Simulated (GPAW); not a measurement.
# CN in line between two Pb chains: one junction, four ways to compute it

The conductance of CN in line between two Pb chains at zero bias, for electrons of each energy, on one geometry (GPAW), by PBE and DZP basis; PBE and SZP basis; PBE and SZ basis; RPBE and DZP basis. SZ, SZP and DZP are atomic-orbital bases of growing size. The atoms stand where they were built, without relaxation. Spin–orbit coupling is left out, which changes the bands of Pb strongly. Both spins are treated alike.

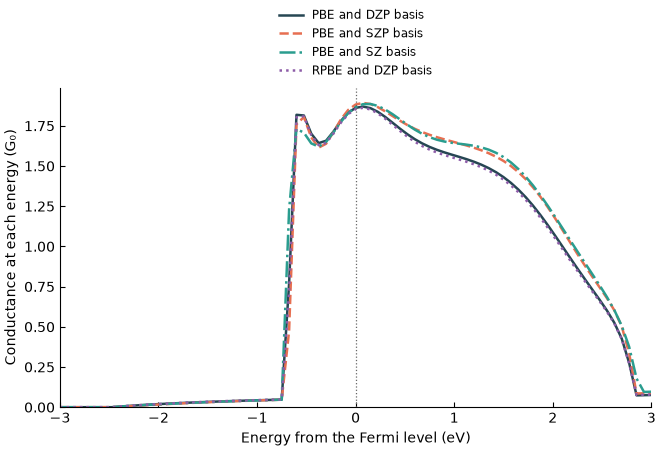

| run | conductance at the Fermi level (G₀ = 2e²/h) |
| --- | --- |
| PBE and DZP basis | 1.86 |
| PBE and SZP basis | 1.88 |
| PBE and SZ basis | 1.87 |
| RPBE and DZP basis | 1.85 |

At the Fermi level the conductances lie within 2 % of each other. Over the whole window the curves differ from the first one by 0.07, 0.08 and 0.01 (root mean square). The largest difference from the first one anywhere in the window is 0.46 G₀.

Measured cost of this study's runs, whether or not they are used above (GPAW, transmission, Pb10CN, 12 atoms, k-mesh 1×1×3, transverse mesh 1×1), all on 1 thread of AMD EPYC 9R45 (Zen 5), shared host:

| level | basis | wall time |
| --- | --- | --- |
| PBE, LCAO | dzp | 46 s |
| PBE, LCAO | szp(dzp) | 42 s |
| PBE, LCAO | sz(dzp) | 25 s |
| RPBE, LCAO | dzp | 49 s |
